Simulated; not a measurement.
Al₄Co₃Ni: geometry relaxation (part 1 of 2)

The run: geometry relaxation of Al₄Co₃Ni (8 atoms in the cell). Method and program: DFT PBE, scalar-relativistic, plane waves, PAW, spin-polarised.

The structure was made by a generator, so it may or may not be a known phase. Figures and captions count atoms from 1; the log counts them from 0 in places.

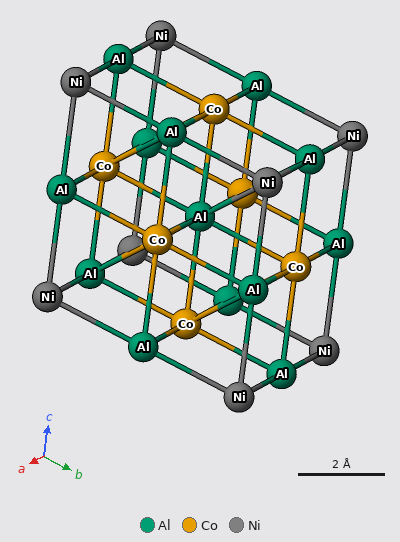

Figure 1. The structure as given in the input (ball-and-stick view of the cell of the calculation, seen slightly off an axis). Near neighbours in the crystal (not all of them lie inside the picture): Al has 6 Co at 2.53 Å and 2 Ni at 2.53 Å; Co has 8 Al at 2.53 Å; Ni has 8 Al at 2.53 Å.

### The input
```yaml
crystal:
  lattice:
    - [-2.9212386635, 2.9212386635, 2.9224462111]
    - [2.9212386635, -2.9212386635, 2.9224462111]
    - [2.9212386635, 2.9212386635, -2.9224462111]
  atoms:
    - { symbol: Al, position: [0.0, 0.5, 0.0] }
    - { symbol: Al, position: [0.5, 0.0, 0.0] }
    - { symbol: Al, position: [0.5, 0.5, 0.5] }
    - { symbol: Al, position: [0.0, 0.0, 0.5] }
    - { symbol: Co, position: [0.5, 0.0, 0.5], spin: 0.35 }
    - { symbol: Co, position: [0.0, 0.5, 0.5], spin: 0.35 }
    - { symbol: Co, position: [0.5, 0.5, 0.0], spin: 0.35 }
    - { symbol: Ni, position: [0.0, 0.0, 0.0], spin: 0.12 }
basis:
  ecutwfc: 420
kpoints:
  mp_grid: { grid: [10, 10, 10] }
hamiltonian:
  xc: pbe
scf:
  occupations: { method: gaussian, width: 0.1 }
output:
  forces: true
  stress: true
  eigenvalues: true
  populations: true
  write_density: true
  write_potential: true
  elf: true
  volumetric_format: npy
magnetization:
  spin_polarized: true
relax:
  adjacent_minimum: "off"
  f_tol: 0.01
  max_steps: 30
  cell: { stress_tol: 0.1, fix: [volume] }
```

Hardware: 1 thread of Intel Xeon @ 2.70GHz, 189 GiB of memory available, shared host.

Command:
```bash
dft run input.yaml --threads 1 --pin off --max-ram 2560MiB --backend cpu --events-out ev --progress --plain --runs-dir out
```

### What the program printed
```
Engine: dft, x86_64-unknown-linux-gnu
Pseudopotentials: kind: paw
Pseudopotential: Al, paw, valence charge 3, recommended cutoff 420 eV (normal), Al.paw
Pseudopotential: Co, paw, valence charge 17, recommended cutoff 420 eV (normal), Co.paw
Pseudopotential: Ni, paw, valence charge 18, recommended cutoff 420 eV (normal), Ni.paw
Functional definition: PBE
  parameter kappa = 0.804
  parameter beta = 0.06672455060314922
  exchange = pbe_x(kappa = kappa, mu = beta*pi^2/3)
  correlation = pbe_c(beta = beta)
Crystal: 8 atoms, lattice volume = 99.756 Å³
Basis set: ecut = 420 eV, 1961 PW (Γ), exchange–correlation on 72×72×72 points (8 copies of the dense FFT grid, shifted against one another)
Bands: 50, of which v1, the nominal top of the filled ones, is band 41 counted from 1 (40 counted from 0)
Symmetry: 16 space group operations
Space group: I4/mmm (ITA 139), of the structure as read, at distance tolerance 4.6e-5 Å
Magnetic group: BNS 139.531 (UNI 1191), of the structure as read, at distance tolerance 4.6e-5 Å
k-points: 102 of 1000
Non-local potential: Al, projectors of the file, l = 0: 2, l = 1: 2, l = 2: 1
Non-local potential: Co, projectors of the file, l = 0: 3, l = 1: 2, l = 2: 3, l = 3: 1
Non-local potential: Ni, projectors of the file, l = 0: 3, l = 1: 2, l = 2: 3, l = 3: 1
PAW form: soft (Blöchl's): semilocal exchange-correlation on the pseudo side does not see the compensation charge
PAW one-centre angular grid: Al, 110 points (default); XC on 64 Gauss nodes
PAW one-centre angular grid: Co, 590 points (default); XC on 64 Gauss nodes
PAW one-centre angular grid: Ni, 590 points (default); XC on 64 Gauss nodes
Initial density: superposition of atomic densities (chi_scale 0.1, normalization cell)
Starting moments: Σ|m| = 1.17 μB on 4 of 8 sites
Initial wavefunctions: pseudopotential atomic-orbital guess
Functional: x = pbe(κ = 0.804, μ = 0.2195149727645171), c = pbe(β = 0.06672455060314922)
iter 1 solved again at ethr=2.24e-3 eV; its pass at ethr=3.10e-3 eV (dr2=1.81e0 eV) is discarded
SCF iter   1: F=—  HF=-23367.053702 eV  |F-HF|=—  |Δ(HF+E_count)|=         —  Δρ=3.53e-2 (↑2.62e-2 ↓3.53e-2)  dr2=1.85e0  dr2_m=3.54e-2  M=1.023 μB ∫|m|=1.251 μB  β_m=0.30  ethr=2.24e-3  ⟨swp⟩=1.3  Hψ=50783  notcnv=0
Mixer restart at iter 1: flushing history
preconditioner: auto → Kerker (q_TF=auto, 2.635 Å⁻¹)  [metal: Δε(μ)=0.005 eV  Ē_g=5.613 eV  σ=0.100 eV  W_gap=0.03  n_scr=42 (ndim 8)  ℏωp=26.0 eV  f_vac=0.000  D(μ)=6.02/eV (n_scr^D=54)]
spin=Collinear: Kerker preconditioning applied to the charge; magnetization (m = ρ↑ − ρ↓) channel mixes plain (no charge-response kernel on spin).
SCF iter   2: F=—  HF=-23367.598797 eV  |F-HF|=—  |Δ(HF+E_count)|=   5.45e-1  Δρ=1.97e-2 (↑1.79e-2 ↓1.97e-2)  dr2=1.18e0  dr2_m=2.24e-2  M=1.032 μB ∫|m|=1.277 μB  β_m=0.34  ethr=2.24e-3  ⟨swp⟩=2.3  Hψ=15178  notcnv=0  defer=8
SCF iter   3: F=—  HF=-23370.000151 eV  |F-HF|=—  |Δ(HF+E_count)|=         —  Δρ=1.52e-2 (↑1.52e-2 ↓1.51e-2)  dr2=1.06e0  dr2_m=1.40e-2  M=1.048 μB ∫|m|=1.302 μB  β_m=0.34  ethr=1.46e-3  ⟨swp⟩=2.1  Hψ=13575  notcnv=0  defer=524
Mixer restart at iter 3: flushing history
SCF iter   4: F=—  HF=-23371.427539 eV  |F-HF|=—  |Δ(HF+E_count)|=    1.43e0  Δρ=1.29e-2 (↑1.29e-2 ↓1.20e-2)  dr2=8.63e-1  dr2_m=8.14e-3  M=1.061 μB ∫|m|=1.316 μB  β_m=0.49  ethr=1.31e-3  ⟨swp⟩=2.0  Hψ=11535  notcnv=0  defer=527
SCF iter   5: F=—  HF=-23372.859639 eV  |F-HF|=—  |Δ(HF+E_count)|=    1.43e0  Δρ=8.07e-3 (↑8.07e-3 ↓7.10e-3)  dr2=2.29e-1  dr2_m=1.70e-3  M=1.101 μB ∫|m|=1.372 μB  β_m=0.61  ethr=1.07e-3  ⟨swp⟩=2.9  Hψ=18637  notcnv=0  defer=567
SCF iter   6: F=—  HF=-23372.737139 eV  |F-HF|=—  |Δ(HF+E_count)|=         —  Δρ=1.09e-2 (↑7.62e-3 ↓1.09e-2)  dr2=2.08e-1  dr2_m=3.11e-3  M=1.075 μB ∫|m|=1.382 μB  β_m=0.61  ethr=2.83e-4  ⟨swp⟩=2.1  Hψ=19383  notcnv=0  defer=573
Mixer restart at iter 6: flushing history
SCF iter   7: F=—  HF=-23372.824366 eV  |F-HF|=—  |Δ(HF+E_count)|=   8.72e-2  Δρ=1.36e-2 (↑1.33e-2 ↓1.36e-2)  dr2=4.29e-1  dr2_m=6.36e-3  M=1.168 μB ∫|m|=1.483 μB  β_m=0.38  ethr=2.56e-4  ⟨swp⟩=2.2  Hψ=21140  notcnv=0  defer=594
SCF iter   8: F=—  HF=-23372.767959 eV  |F-HF|=—  |Δ(HF+E_count)|=   5.64e-2  Δρ=3.50e-3 (↑2.53e-3 ↓3.50e-3)  dr2=1.50e-2  dr2_m=1.70e-3  M=1.129 μB ∫|m|=1.445 μB  β_m=0.53  ethr=2.56e-4  ⟨swp⟩=2.0  Hψ=19334  notcnv=0  defer=594
SCF iter   9: F=—  HF=-23372.789889 eV  |F-HF|=—  |Δ(HF+E_count)|=   2.19e-2  Δρ=1.54e-3 (↑6.79e-4 ↓1.54e-3)  dr2=3.72e-3  dr2_m=2.69e-4  M=1.144 μB ∫|m|=1.475 μB  β_m=0.74  ethr=1.85e-5  ⟨swp⟩=2.0  Hψ=15997  notcnv=0  defer=582
SCF iter  10: F=—  HF=-23372.790534 eV  |F-HF|=—  |Δ(HF+E_count)|=   6.45e-4  Δρ=2.63e-3 (↑2.63e-3 ↓1.93e-3)  dr2=1.08e-2  dr2_m=1.24e-4  M=1.158 μB ∫|m|=1.497 μB  β_m=0.53  ethr=4.59e-6  ⟨swp⟩=2.0  Hψ=18575  notcnv=0  defer=584  recentre
SCF iter  11: F=—  HF=-23372.790200 eV  |F-HF|=—  |Δ(HF+E_count)|=   3.34e-4  Δρ=5.85e-4 (↑4.33e-4 ↓5.85e-4)  dr2=2.97e-4  dr2_m=1.48e-4  M=1.152 μB ∫|m|=1.488 μB  β_m=0.77  ethr=4.59e-6  ⟨swp⟩=2.0  Hψ=18539  notcnv=0  defer=580
SCF iter  12: F=—  HF=-23372.790276 eV  |F-HF|=—  |Δ(HF+E_count)|=   7.53e-5  Δρ=2.02e-4 (↑2.02e-4 ↓1.74e-4)  dr2=6.96e-5  dr2_m=9.18e-7  M=1.159 μB ∫|m|=1.503 μB  β_m=0.71  ethr=3.67e-7  ⟨swp⟩=2.0  Hψ=16287  notcnv=0  defer=580
SCF iter  13: F=—  HF=-23372.790277 eV  |F-HF|=—  |Δ(HF+E_count)|=   1.77e-6  Δρ=1.65e-4 (↑1.65e-4 ↓1.47e-4)  dr2=6.04e-5  dr2_m=1.27e-7  M=1.159 μB ∫|m|=1.503 μB  β_m=0.51  ethr=8.60e-8  ⟨swp⟩=2.0  Hψ=18314  notcnv=0  defer=580
SCF iter  14: F=—  HF=-23372.790275 eV  |F-HF|=—  |Δ(HF+E_count)|=   2.38e-6  Δρ=7.29e-5 (↑7.29e-5 ↓6.45e-5)  dr2=1.23e-5  dr2_m=3.87e-8  M=1.159 μB ∫|m|=1.503 μB  β_m=0.75  ethr=7.46e-8  ⟨swp⟩=2.0  Hψ=11553  notcnv=0  defer=580
SCF iter  15: F=—  HF=-23372.790276 eV  |F-HF|=—  |Δ(HF+E_count)|=   6.03e-7  Δρ=2.46e-5 (↑2.30e-5 ↓2.46e-5)  dr2=1.66e-6  dr2_m=1.90e-8  M=1.159 μB ∫|m|=1.503 μB  β_m=0.73  ethr=1.52e-8  ⟨swp⟩=2.0  Hψ=12641  notcnv=0  defer=580
SCF iter  16: F=—  HF=-23372.790276 eV  |F-HF|=—  |Δ(HF+E_count)|=   3.19e-8  Δρ=1.34e-5 (↑1.29e-5 ↓1.34e-5)  dr2=4.24e-7  dr2_m=6.29e-9  M=1.159 μB ∫|m|=1.503 μB  β_m=0.59  ethr=2.04e-9  ⟨swp⟩=2.0  Hψ=15797  notcnv=0  defer=580
SCF iter  17: F=—  HF=-23372.790276 eV  |F-HF|=—  |Δ(HF+E_count)|=   3.08e-8  Δρ=5.07e-6 (↑5.07e-6 ↓2.57e-6)  dr2=2.81e-8  dr2_m=2.21e-9  M=1.159 μB ∫|m|=1.503 μB  β_m=0.79  ethr=5.23e-10  ⟨swp⟩=2.0  Hψ=13129  notcnv=0  defer=580
SCF iter  18: F=-23372.790276 eV  HF=-23372.790276 eV  |F-HF|=6.09e-8  |Δ(HF+E_count)|=   9.08e-9  Δρ=4.76e-6 (↑4.76e-6 ↓4.41e-6)  dr2=6.70e-8  dr2_m=6.93e-11  M=1.159 μB ∫|m|=1.503 μB  ethr=3.47e-11  ⟨swp⟩=11.8  Hψ=66706  notcnv=0
SCF 1 converged in 18 iterations: F = -23372.790276 eV  dr2 = 6.70e-8
  greatest PAW one-centre occupation: 1.001 electrons in one spin orbital (limit 2), on the Ni atom at site 7 (counted from 0), in its partial waves of l = 1
relax step   1: F+E_penalty+E_count = -23372.79027550 eV  Δ(F+E_penalty+E_count) = +0.000e0 eV  max|allowed force component| = 1.559e-28 eV/Å  Δτ_max = 0.0000 Å  P = -8.722 GPa  Ω = 99.756 Å³  fix = [volume]  reactions: volume -8.722 GPa  (18 SCF iters, dr2 threshold 1.00e-7 eV, accepted)
Initial density: handed on by an earlier stage of this run
Starting moments: Σ|m| = 1.17 μB on 4 of 8 sites; this step starts from the density that it was given
Initial wavefunctions: pseudopotential atomic-orbital guess (no wavefunctions were taken with the density)
iter 1 solved again at ethr=1.54e-7 eV; its pass at ethr=3.10e-3 eV (dr2=1.25e-4 eV) is discarded
SCF iter   1: F=—  HF=-23372.790271 eV  |F-HF|=—  |Δ(HF+E_count)|=         —  Δρ=1.85e-6 (↑1.85e-6 ↓4.46e-7)  dr2=2.13e-9  dr2_m=8.40e-10  M=1.159 μB ∫|m|=1.503 μB  β_m=0.65  ethr=1.54e-7  ⟨swp⟩=3.0  Hψ=68076  notcnv=0
eigensolver tolerance schedule: the retry pair's looser diagonalisation over-reported the residual by 58524.76 of it (diagonalisation noise at an unbounded share of the residual, at the tolerance the schedule requests for it); recorded, not acted on — ethr = c·dr2/N_el stays at c = 1.0e-1
preconditioner: auto → Kerker (q_TF=auto, 2.032 Å⁻¹)  [metal: Δε(μ)=0.008 eV  Ē_g=5.873 eV  σ=0.100 eV  W_gap=0.05  n_scr=12 (ndim 8)  ℏωp=26.0 eV  f_vac=0.000  D(μ)=4.49/eV (n_scr^D=42)]
spin=Collinear: Kerker preconditioning applied to the charge; magnetization (m = ρ↑ − ρ↓) channel mixes plain (no charge-response kernel on spin).
SCF iter   2: F=—  HF=-23372.790276 eV  |F-HF|=—  |Δ(HF+E_count)|=   4.30e-6  Δρ=1.01e-6 (↑6.31e-7 ↓1.01e-6)  dr2=1.26e-9  dr2_m=8.31e-11  M=1.159 μB ∫|m|=1.503 μB  β_m=0.43  ethr=2.63e-12  ⟨swp⟩=3.4  Hψ=27109  notcnv=0
SCF iter   3: F=—  HF=-23372.790276 eV  |F-HF|=—  |Δ(HF+E_count)|=  1.96e-10  Δρ=6.46e-7 (↑6.46e-7 ↓4.34e-7)  dr2=2.73e-10  dr2_m=2.07e-10  M=1.159 μB ∫|m|=1.503 μB  β_m=0.68  ethr=1.56e-12  ⟨swp⟩=2.1  Hψ=17119  notcnv=0
SCF iter   4: F=—  HF=-23372.790276 eV  |F-HF|=—  |Δ(HF+E_count)|=  5.82e-10  Δρ=3.19e-7 (↑1.85e-7 ↓3.19e-7)  dr2=8.00e-11  dr2_m=3.36e-11  M=1.159 μB ∫|m|=1.503 μB  β_m=0.68  ethr=1.00e-12  ⟨swp⟩=2.0  Hψ=13916  notcnv=0
SCF iter   5: F=—  HF=-23372.790276 eV  |F-HF|=—  |Δ(HF+E_count)|=  1.09e-10  Δρ=1.89e-7 (↑1.89e-7 ↓1.69e-7)  dr2=2.63e-11  dr2_m=1.64e-11  M=1.159 μB ∫|m|=1.503 μB  β_m=0.84  ethr=1.00e-12  ⟨swp⟩=2.0  Hψ=11883  notcnv=0
SCF iter   6: F=—  HF=-23372.790276 eV  |F-HF|=—  |Δ(HF+E_count)|=  7.28e-12  Δρ=2.46e-7 (↑1.96e-7 ↓2.46e-7)  dr2=9.90e-11  dr2_m=1.10e-11  M=1.159 μB ∫|m|=1.503 μB  β_m=0.78  ethr=1.00e-12  ⟨swp⟩=2.0  Hψ=10840  notcnv=0
iter 7 met the thresholds in force, and the SCF goes on: an eigenvalue changes by 0.07 meV, over its tolerance of 0.05 meV (output.eigenvalues, Limitations)
SCF iter   7: F=-23372.790276 eV  HF=-23372.790276 eV  |F-HF|=1.35e-10  |Δ(HF+E_count)|=  7.28e-12  Δρ=2.34e-7 (↑2.16e-7 ↓2.34e-7)  dr2=1.61e-10  dr2_m=7.14e-13  M=1.159 μB ∫|m|=1.503 μB  β_m=0.89  ethr=1.00e-12  ⟨swp⟩=4.9  Hψ=47999  notcnv=0
iter 8 met the thresholds in force, and the SCF goes on: an eigenvalue changes by 0.08 meV, over its tolerance of 0.05 meV (output.eigenvalues, Limitations)
SCF iter   8: F=-23372.790276 eV  HF=-23372.790276 eV  |F-HF|=1.67e-10  |Δ(HF+E_count)|=  7.28e-12  Δρ=2.54e-7 (↑2.54e-7 ↓2.40e-7)  dr2=1.76e-10  dr2_m=2.33e-13  M=1.159 μB ∫|m|=1.503 μB  β_m=1.00  ethr=1.00e-12  ⟨swp⟩=4.0  Hψ=42996  notcnv=0
Mixer restart at iter 8: flushing history
SCF iter   9: F=-23372.790276 eV  HF=-23372.790276 eV  |F-HF|=1.53e-10  |Δ(HF+E_count)|=  1.46e-11  Δρ=2.86e-7 (↑2.86e-7 ↓2.32e-7)  dr2=1.53e-10  dr2_m=7.59e-13  M=1.159 μB ∫|m|=1.503 μB  β_m=1.00  ethr=1.00e-12  ⟨swp⟩=2.0  Hψ=12968  notcnv=0  κ⁻¹=1.0e0(r=1)
SCF iter  10: F=-23372.790276 eV  HF=-23372.790276 eV  |F-HF|=1.46e-11  |Δ(HF+E_count)|=  2.91e-11  Δρ=4.63e-8 (↑4.63e-8 ↓4.32e-8)  dr2=7.36e-12  dr2_m=1.77e-14  M=1.159 μB ∫|m|=1.503 μB  ethr=1.00e-12  ⟨swp⟩=4.2  Hψ=46539  notcnv=0
SCF 2 converged in 10 iterations: F = -23372.790276 eV  dr2 = 7.36e-12
relax step   2: F+E_penalty+E_count = -23372.79027556 eV  Δ(F+E_penalty+E_count) = -5.671e-8 eV  max|allowed force component| = 1.570e-28 eV/Å  Δτ_max = 0.0000 Å  P = -8.723 GPa  Ω = 99.756 Å³  fix = [volume]  reactions: volume -8.723 GPa  stress off target by 1.41e-2 GPa on what of the cell is left free  SCF on the basis re-selected at this cell (its energy is not comparable with the rows above)  (10 SCF iters)
```

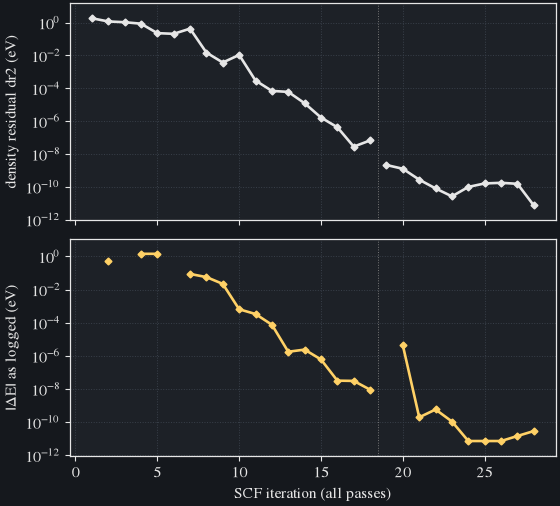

Figure 2. Convergence of the self-consistent field: density residual dr2 and size of the energy change against the SCF iteration. The dotted lines part the SCF passes of the relaxation: geometry steps, rejected trials and re-solves on a re-selected basis. The passes take 18 and 10 iterations.

Cost: the PBE fixed-volume relaxation behind this (8 atoms in its input) took 3.6 min (wall time) on one thread of Intel Xeon at 2.7 GHz. The machine was shared with other jobs. The program was a development build.
